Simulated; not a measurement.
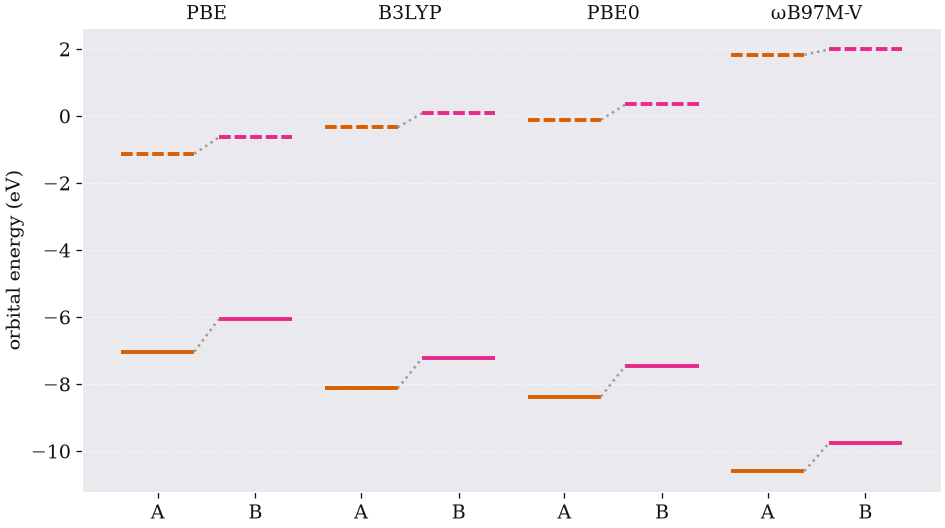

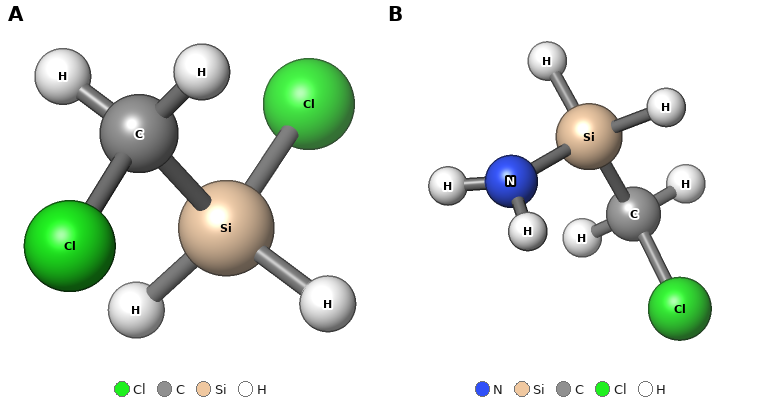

One change: A, CH₄Cl₂Si (SMILES ClC[SiH2]Cl), becomes B, CH₆ClNSi (SMILES N[SiH2]CCl). Cl on Si is replaced by NH₂. HOMO (solid) and LUMO (dashed) computed in def2-TZVPP at PBE0-D4/def2-TZVP geometries, both minima by their frequencies, gas phase. Empty levels above zero depend strongly on the basis.

What does the change do to HOMO and LUMO?

Answer. PBE: the HOMO rises by 0.97 eV, the LUMO rises by 0.49 eV, and the separation goes from 5.90 to 5.42 eV. B3LYP: the HOMO rises by 0.90 eV, the LUMO rises by 0.42 eV, and the separation goes from 7.79 to 7.31 eV. PBE0: the HOMO rises by 0.92 eV, the LUMO rises by 0.46 eV, and the separation goes from 8.26 to 7.79 eV. ωB97M-V: the HOMO rises by 0.83 eV, the LUMO rises by 0.16 eV, and the separation goes from 12.43 to 11.75 eV.

Do the functionals agree on the effect?

Answer. They agree on the direction for both levels; the HOMO shift lies between 0.83 and 0.97 eV and the LUMO shift between 0.16 and 0.49 eV, while the separations themselves differ by up to 6.5 eV between functionals.

Known limits of this run: one conformer of each flexible molecule.
